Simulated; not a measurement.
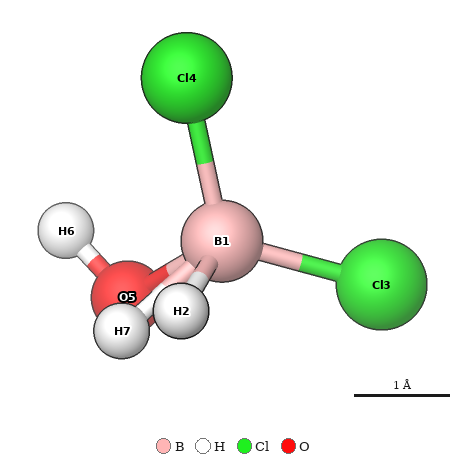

**Figure 1.** The starting structure (ball-and-stick view, seen at a tilt; atoms are numbered from 1 in the order of the input).

# Run report: BH3Cl2O, molecular dynamics (part 1 of 3)

BH3Cl2O, computed with RKS LDA/def2-SVP.

It belongs to a series of runs on one base structure; here: dynamics from the highest image of the converged band. Figures and captions count atoms from 1; the log counts them from 0 in places.

Input file:
```yaml
crystal:
  periodic: [false, false, false]
  atoms:
    - { symbol: B, position_ang: [0.07011, -0.323992, 0.000474] }
    - { symbol: H, position_ang: [-0.000275, 0.173249, 1.273756] }
    - { symbol: Cl, position_ang: [1.543053, 0.320682, -0.738126] }
    - { symbol: Cl, position_ang: [-1.504563, 0.015149, -0.787021] }
    - { symbol: O, position_ang: [0.180765, -1.778829, 0.422438] }
    - { symbol: H, position_ang: [-0.667894, -2.212809, 0.182014] }
    - { symbol: H, position_ang: [0.013206, -0.880952, 1.325666] }
basis:
  gaussian: { orbitals: def2-SVP }
hamiltonian:
  xc: lda
md:
  timestep: 0.5
  n_steps: 200
  ensemble: nve
  temperature: 100.0
  initial_velocities: maxwell_boltzmann
  seed: 7471
```

Run as:
```bash
dft run input.yaml --threads 1 --pin off --max-ram 2048MiB --backend cpu --events-out ev --progress --plain --runs-dir out
```

The program's output:
```
Engine: dft, x86_64-unknown-linux-gnu
Functional definition: SPW92
  exchange = slater_x
  correlation = pw_c
861 factors; their error is unknown
mean field evaluation 1: about -27701.3666 eV, gradient 4.7e1 eV
mean field evaluation 2: about -27685.5692 eV, gradient 1.0e2 eV
mean field evaluation 4: about -27705.3382 eV, gradient 4.2e0 eV
mean field evaluation 8: about -27705.3447 eV, gradient 1.2e-1 eV
mean field evaluation 16: about -27705.3448 eV, gradient 2.2e-5 eV
mean field -27705.34477816 eV, -1018.1526412404 hartree, gradient 2.2e-5 eV, S^2 0.000000; 0 other end points of the search recorded, 0 dependent functions left out
the calculation of the forces begins
reference -27705.34480289 eV, -1018.1526421489 hartree; 25, 25 occupied and 54, 54 virtual orbitals, 861 factors
md step     0: t =     0.00 fs  T =   100.0 K  F+E_penalty+E_count = -27705.34477816 eV  E_kin = 0.064630 eV  conserved = -27705.28014817 eV  (25 SCF iters)
these checks for a lower state are left out or cut short: starts, cluster_reference, orbital_swaps, neighbouring_geometries, increment
861 factors; their error is unknown
mean field -27705.34397326 eV, -1018.1526116606 hartree, gradient 9.5e-6 eV, S^2 0.000000; 0 other end points of the search recorded, 0 dependent functions left out
the calculation of the forces begins
reference -27705.34399798 eV, -1018.1526125691 hartree; 25, 25 occupied and 54, 54 virtual orbitals, 861 factors
md step     1: t =     0.50 fs  T =    98.8 K  F+E_penalty+E_count = -27705.34397326 eV  E_kin = 0.063829 eV  conserved = -27705.28014429 eV  (29 SCF iters)
[... from here on the SCF iterations and repeated set-up lines of each step are left out, up to the last step ...]
md step     2: t =     1.00 fs  T =    95.9 K  F+E_penalty+E_count = -27705.34213457 eV  E_kin = 0.061999 eV  conserved = -27705.28013581 eV  (29 SCF iters)
md step     3: t =     1.50 fs  T =    91.7 K  F+E_penalty+E_count = -27705.33939472 eV  E_kin = 0.059271 eV  conserved = -27705.28012408 eV  (29 SCF iters)
md step     4: t =     2.00 fs  T =    86.4 K  F+E_penalty+E_count = -27705.33593943 eV  E_kin = 0.055829 eV  conserved = -27705.28011063 eV  (29 SCF iters)
md step     5: t =     2.50 fs  T =    80.3 K  F+E_penalty+E_count = -27705.33198275 eV  E_kin = 0.051886 eV  conserved = -27705.28009705 eV  (29 SCF iters)
md step     6: t =     3.00 fs  T =    73.7 K  F+E_penalty+E_count = -27705.32774223 eV  E_kin = 0.047658 eV  conserved = -27705.28008464 eV  (29 SCF iters)
md step     7: t =     3.50 fs  T =    67.1 K  F+E_penalty+E_count = -27705.32341787 eV  E_kin = 0.043344 eV  conserved = -27705.28007433 eV  (29 SCF iters)
md step     8: t =     4.00 fs  T =    60.5 K  F+E_penalty+E_count = -27705.31917667 eV  E_kin = 0.039110 eV  conserved = -27705.28006674 eV  (29 SCF iters)
md step     9: t =     4.50 fs  T =    54.3 K  F+E_penalty+E_count = -27705.31514314 eV  E_kin = 0.035081 eV  conserved = -27705.28006200 eV  (29 SCF iters)
md step    10: t =     5.00 fs  T =    48.5 K  F+E_penalty+E_count = -27705.31139637 eV  E_kin = 0.031336 eV  conserved = -27705.28005988 eV  (29 SCF iters)
md step    11: t =     5.50 fs  T =    43.2 K  F+E_penalty+E_count = -27705.30797283 eV  E_kin = 0.027913 eV  conserved = -27705.28005951 eV  (29 SCF iters)
md step    12: t =     6.00 fs  T =    38.4 K  F+E_penalty+E_count = -27705.30487620 eV  E_kin = 0.024816 eV  conserved = -27705.28006069 eV  (29 SCF iters)
md step    13: t =     6.50 fs  T =    34.1 K  F+E_penalty+E_count = -27705.30208872 eV  E_kin = 0.022027 eV  conserved = -27705.28006209 eV  (29 SCF iters)
md step    14: t =     7.00 fs  T =    30.2 K  F+E_penalty+E_count = -27705.29958816 eV  E_kin = 0.019525 eV  conserved = -27705.28006273 eV  (29 SCF iters)
md step    15: t =     7.50 fs  T =    26.8 K  F+E_penalty+E_count = -27705.29736324 eV  E_kin = 0.017301 eV  conserved = -27705.28006181 eV  (30 SCF iters)
md step    16: t =     8.00 fs  T =    23.8 K  F+E_penalty+E_count = -27705.29542641 eV  E_kin = 0.015367 eV  conserved = -27705.28005902 eV  (29 SCF iters)
md step    17: t =     8.50 fs  T =    21.3 K  F+E_penalty+E_count = -27705.29382008 eV  E_kin = 0.013766 eV  conserved = -27705.28005444 eV  (27 SCF iters)
md step    18: t =     9.00 fs  T =    19.4 K  F+E_penalty+E_count = -27705.29261506 eV  E_kin = 0.012566 eV  conserved = -27705.28004873 eV  (21 SCF iters)
md step    19: t =     9.50 fs  T =    18.3 K  F+E_penalty+E_count = -27705.29190031 eV  E_kin = 0.011857 eV  conserved = -27705.28004298 eV  (21 SCF iters)
md step    20: t =    10.00 fs  T =    18.1 K  F+E_penalty+E_count = -27705.29176596 eV  E_kin = 0.011728 eV  conserved = -27705.28003844 eV  (21 SCF iters)
md step    21: t =    10.50 fs  T =    18.9 K  F+E_penalty+E_count = -27705.29228323 eV  E_kin = 0.012247 eV  conserved = -27705.28003627 eV  (21 SCF iters)
md step    22: t =    11.00 fs  T =    20.8 K  F+E_penalty+E_count = -27705.29348620 eV  E_kin = 0.013449 eV  conserved = -27705.28003721 eV  (21 SCF iters)
md step    23: t =    11.50 fs  T =    23.7 K  F+E_penalty+E_count = -27705.29535980 eV  E_kin = 0.015318 eV  conserved = -27705.28004147 eV  (21 SCF iters)
md step    24: t =    12.00 fs  T =    27.5 K  F+E_penalty+E_count = -27705.29783659 eV  E_kin = 0.017788 eV  conserved = -27705.28004867 eV  (21 SCF iters)
md step    25: t =    12.50 fs  T =    32.1 K  F+E_penalty+E_count = -27705.30080239 eV  E_kin = 0.020744 eV  conserved = -27705.28005801 eV  (30 SCF iters)
md step    26: t =    13.00 fs  T =    37.2 K  F+E_penalty+E_count = -27705.30410856 eV  E_kin = 0.024040 eV  conserved = -27705.28006855 eV  (29 SCF iters)
md step    27: t =    13.50 fs  T =    42.6 K  F+E_penalty+E_count = -27705.30758723 eV  E_kin = 0.027508 eV  conserved = -27705.28007937 eV  (29 SCF iters)
md step    28: t =    14.00 fs  T =    47.9 K  F+E_penalty+E_count = -27705.31106618 eV  E_kin = 0.030977 eV  conserved = -27705.28008959 eV  (29 SCF iters)
md step    29: t =    14.50 fs  T =    53.0 K  F+E_penalty+E_count = -27705.31438190 eV  E_kin = 0.034283 eV  conserved = -27705.28009863 eV  (29 SCF iters)
md step    30: t =    15.00 fs  T =    57.7 K  F+E_penalty+E_count = -27705.31738947 eV  E_kin = 0.037284 eV  conserved = -27705.28010591 eV  (29 SCF iters)
md step    31: t =    15.50 fs  T =    61.7 K  F+E_penalty+E_count = -27705.31997130 eV  E_kin = 0.039860 eV  conserved = -27705.28011139 eV  (29 SCF iters)
md step    32: t =    16.00 fs  T =    64.9 K  F+E_penalty+E_count = -27705.32204281 eV  E_kin = 0.041929 eV  conserved = -27705.28011396 eV  (29 SCF iters)
md step    33: t =    16.50 fs  T =    67.2 K  F+E_penalty+E_count = -27705.32356072 eV  E_kin = 0.043447 eV  conserved = -27705.28011356 eV  (29 SCF iters)
md step    34: t =    17.00 fs  T =    68.7 K  F+E_penalty+E_count = -27705.32452660 eV  E_kin = 0.044416 eV  conserved = -27705.28011031 eV  (29 SCF iters)
md step    35: t =    17.50 fs  T =    69.4 K  F+E_penalty+E_count = -27705.32498745 eV  E_kin = 0.044883 eV  conserved = -27705.28010453 eV  (29 SCF iters)
md step    36: t =    18.00 fs  T =    69.5 K  F+E_penalty+E_count = -27705.32503069 eV  E_kin = 0.044934 eV  conserved = -27705.28009696 eV  (29 SCF iters)
md step    37: t =    18.50 fs  T =    69.1 K  F+E_penalty+E_count = -27705.32477209 eV  E_kin = 0.044683 eV  conserved = -27705.28008877 eV  (29 SCF iters)
md step    38: t =    19.00 fs  T =    68.5 K  F+E_penalty+E_count = -27705.32433741 eV  E_kin = 0.044256 eV  conserved = -27705.28008132 eV  (26 SCF iters)
md step    39: t =    19.50 fs  T =    67.7 K  F+E_penalty+E_count = -27705.32384137 eV  E_kin = 0.043766 eV  conserved = -27705.28007581 eV  (29 SCF iters)
md step    40: t =    20.00 fs  T =    67.0 K  F+E_penalty+E_count = -27705.32336909 eV  E_kin = 0.043296 eV  conserved = -27705.28007295 eV  (29 SCF iters)
md step    41: t =    20.50 fs  T =    66.4 K  F+E_penalty+E_count = -27705.32296519 eV  E_kin = 0.042892 eV  conserved = -27705.28007271 eV  (29 SCF iters)
md step    42: t =    21.00 fs  T =    65.9 K  F+E_penalty+E_count = -27705.32263402 eV  E_kin = 0.042560 eV  conserved = -27705.28007434 eV  (29 SCF iters)
md step    43: t =    21.50 fs  T =    65.4 K  F+E_penalty+E_count = -27705.32235072 eV  E_kin = 0.042274 eV  conserved = -27705.28007625 eV  (29 SCF iters)
md step    44: t =    22.00 fs  T =    65.0 K  F+E_penalty+E_count = -27705.32208157 eV  E_kin = 0.042004 eV  conserved = -27705.28007781 eV  (30 SCF iters)
md step    45: t =    22.50 fs  T =    64.6 K  F+E_penalty+E_count = -27705.32180290 eV  E_kin = 0.041725 eV  conserved = -27705.28007749 eV  (30 SCF iters)
md step    46: t =    23.00 fs  T =    64.1 K  F+E_penalty+E_count = -27705.32151995 eV  E_kin = 0.041445 eV  conserved = -27705.28007471 eV  (30 SCF iters)
md step    47: t =    23.50 fs  T =    63.8 K  F+E_penalty+E_count = -27705.32127649 eV  E_kin = 0.041207 eV  conserved = -27705.28006929 eV  (30 SCF iters)
md step    48: t =    24.00 fs  T =    63.6 K  F+E_penalty+E_count = -27705.32115711 eV  E_kin = 0.041096 eV  conserved = -27705.28006140 eV  (29 SCF iters)
md step    49: t =    24.50 fs  T =    63.8 K  F+E_penalty+E_count = -27705.32128453 eV  E_kin = 0.041232 eV  conserved = -27705.28005210 eV  (29 SCF iters)
md step    50: t =    25.00 fs  T =    64.6 K  F+E_penalty+E_count = -27705.32181130 eV  E_kin = 0.041771 eV  conserved = -27705.28004061 eV  (29 SCF iters)
md step    51: t =    25.50 fs  T =    66.4 K  F+E_penalty+E_count = -27705.32291858 eV  E_kin = 0.042891 eV  conserved = -27705.28002760 eV  (30 SCF iters)
md step    52: t =    26.00 fs  T =    69.3 K  F+E_penalty+E_count = -27705.32481243 eV  E_kin = 0.044800 eV  conserved = -27705.28001288 eV  (29 SCF iters)
md step    53: t =    26.50 fs  T =    73.9 K  F+E_penalty+E_count = -27705.32772633 eV  E_kin = 0.047730 eV  conserved = -27705.27999630 eV  (29 SCF iters)
md step    54: t =    27.00 fs  T =    80.4 K  F+E_penalty+E_count = -27705.33192429 eV  E_kin = 0.051946 eV  conserved = -27705.27997780 eV  (30 SCF iters)
md step    55: t =    27.50 fs  T =    89.3 K  F+E_penalty+E_count = -27705.33770295 eV  E_kin = 0.057746 eV  conserved = -27705.27995741 eV  (30 SCF iters)
md step    56: t =    28.00 fs  T =   101.3 K  F+E_penalty+E_count = -27705.34539079 eV  E_kin = 0.065455 eV  conserved = -27705.27993575 eV  (27 SCF iters)
md step    57: t =    28.50 fs  T =   116.7 K  F+E_penalty+E_count = -27705.35534161 eV  E_kin = 0.075428 eV  conserved = -27705.27991372 eV  (29 SCF iters)
md step    58: t =    29.00 fs  T =   136.2 K  F+E_penalty+E_count = -27705.36792259 eV  E_kin = 0.088030 eV  conserved = -27705.27989291 eV  (28 SCF iters)
md step    59: t =    29.50 fs  T =   160.3 K  F+E_penalty+E_count = -27705.38349381 eV  E_kin = 0.103618 eV  conserved = -27705.27987591 eV  (29 SCF iters)
md step    60: t =    30.00 fs  T =   189.6 K  F+E_penalty+E_count = -27705.40237473 eV  E_kin = 0.122508 eV  conserved = -27705.27986688 eV  (29 SCF iters)
md step    61: t =    30.50 fs  T =   224.2 K  F+E_penalty+E_count = -27705.42478989 eV  E_kin = 0.144918 eV  conserved = -27705.27987184 eV  (29 SCF iters)
md step    62: t =    31.00 fs  T =   264.4 K  F+E_penalty+E_count = -27705.45078779 eV  E_kin = 0.170889 eV  conserved = -27705.27989900 eV  (29 SCF iters)
md step    63: t =    31.50 fs  T =   309.7 K  F+E_penalty+E_count = -27705.48013440 eV  E_kin = 0.200178 eV  conserved = -27705.27995656 eV  (29 SCF iters)
md step    64: t =    32.00 fs  T =   359.2 K  F+E_penalty+E_count = -27705.51221034 eV  E_kin = 0.232162 eV  conserved = -27705.28004795 eV  (29 SCF iters)
md step    65: t =    32.50 fs  T =   411.3 K  F+E_penalty+E_count = -27705.54598128 eV  E_kin = 0.265818 eV  conserved = -27705.28016365 eV  (29 SCF iters)
md step    66: t =    33.00 fs  T =   464.0 K  F+E_penalty+E_count = -27705.58015264 eV  E_kin = 0.299879 eV  conserved = -27705.28027368 eV  (29 SCF iters)
md step    67: t =    33.50 fs  T =   515.7 K  F+E_penalty+E_count = -27705.61360149 eV  E_kin = 0.333271 eV  conserved = -27705.28033021 eV  (29 SCF iters)
md step    68: t =    34.00 fs  T =   565.9 K  F+E_penalty+E_count = -27705.64601928 eV  E_kin = 0.365725 eV  conserved = -27705.28029415 eV  (29 SCF iters)
md step    69: t =    34.50 fs  T =   616.1 K  F+E_penalty+E_count = -27705.67837271 eV  E_kin = 0.398191 eV  conserved = -27705.28018204 eV  (28 SCF iters)
md step    70: t =    35.00 fs  T =   669.1 K  F+E_penalty+E_count = -27705.71254792 eV  E_kin = 0.432454 eV  conserved = -27705.28009346 eV  (28 SCF iters)
md step    71: t =    35.50 fs  T =   726.8 K  F+E_penalty+E_count = -27705.74988244 eV  E_kin = 0.469721 eV  conserved = -27705.28016109 eV  (28 SCF iters)
md step    72: t =    36.00 fs  T =   787.4 K  F+E_penalty+E_count = -27705.78935461 eV  E_kin = 0.508919 eV  conserved = -27705.28043514 eV  (28 SCF iters)
md step    73: t =    36.50 fs  T =   845.1 K  F+E_penalty+E_count = -27705.82700912 eV  E_kin = 0.546192 eV  conserved = -27705.28081714 eV  (27 SCF iters)
md step    74: t =    37.00 fs  T =   891.8 K  F+E_penalty+E_count = -27705.85746777 eV  E_kin = 0.576343 eV  conserved = -27705.28112439 eV  (28 SCF iters)
md step    75: t =    37.50 fs  T =   921.2 K  F+E_penalty+E_count = -27705.87658647 eV  E_kin = 0.595365 eV  conserved = -27705.28122133 eV  (27 SCF iters)
md step    76: t =    38.00 fs  T =   931.9 K  F+E_penalty+E_count = -27705.88341225 eV  E_kin = 0.602319 eV  conserved = -27705.28109374 eV  (28 SCF iters)
md step    77: t =    38.50 fs  T =   927.7 K  F+E_penalty+E_count = -27705.88038685 eV  E_kin = 0.599564 eV  conserved = -27705.28082243 eV  (27 SCF iters)
md step    78: t =    39.00 fs  T =   915.4 K  F+E_penalty+E_count = -27705.87213170 eV  E_kin = 0.591617 eV  conserved = -27705.28051478 eV  (27 SCF iters)
md step    79: t =    39.50 fs  T =   902.9 K  F+E_penalty+E_count = -27705.86378566 eV  E_kin = 0.583528 eV  conserved = -27705.28025732 eV  (28 SCF iters)
md step    80: t =    40.00 fs  T =   896.7 K  F+E_penalty+E_count = -27705.85962101 eV  E_kin = 0.579519 eV  conserved = -27705.28010222 eV  (27 SCF iters)
md step    81: t =    40.50 fs  T =   900.7 K  F+E_penalty+E_count = -27705.86217788 eV  E_kin = 0.582105 eV  conserved = -27705.28007247 eV  (26 SCF iters)
md step    82: t =    41.00 fs  T =   915.5 K  F+E_penalty+E_count = -27705.87186840 eV  E_kin = 0.591699 eV  conserved = -27705.28016902 eV  (26 SCF iters)
md step    83: t =    41.50 fs  T =   938.6 K  F+E_penalty+E_count = -27705.88696024 eV  E_kin = 0.606589 eV  conserved = -27705.28037082 eV  (26 SCF iters)
md step    84: t =    42.00 fs  T =   964.4 K  F+E_penalty+E_count = -27705.90394180 eV  E_kin = 0.623314 eV  conserved = -27705.28062779 eV  (26 SCF iters)
md step    85: t =    42.50 fs  T =   986.4 K  F+E_penalty+E_count = -27705.91836746 eV  E_kin = 0.637513 eV  conserved = -27705.28085424 eV  (26 SCF iters)
md step    86: t =    43.00 fs  T =   998.5 K  F+E_penalty+E_count = -27705.92624984 eV  E_kin = 0.645310 eV  conserved = -27705.28093998 eV  (26 SCF iters)
md step    87: t =    43.50 fs  T =   997.9 K  F+E_penalty+E_count = -27705.92577158 eV  E_kin = 0.644970 eV  conserved = -27705.28080118 eV  (27 SCF iters)
md step    88: t =    44.00 fs  T =   987.3 K  F+E_penalty+E_count = -27705.91852762 eV  E_kin = 0.638066 eV  conserved = -27705.28046201 eV  (27 SCF iters)
md step    89: t =    44.50 fs  T =   973.3 K  F+E_penalty+E_count = -27705.90912377 eV  E_kin = 0.629026 eV  conserved = -27705.28009819 eV  (26 SCF iters)
md step    90: t =    45.00 fs  T =   963.4 K  F+E_penalty+E_count = -27705.90258237 eV  E_kin = 0.622630 eV  conserved = -27705.27995236 eV  (27 SCF iters)
md step    91: t =    45.50 fs  T =   960.4 K  F+E_penalty+E_count = -27705.90084591 eV  E_kin = 0.620702 eV  conserved = -27705.28014369 eV  (27 SCF iters)
```

The LDA/def2-SVP dynamics run behind this (7 atoms in its input) needed 1.9 min on one thread of Intel Xeon 6975P-C (Granite Rapids), with a peak memory of 0.16 GiB. The host was shared, and the program was a development build.
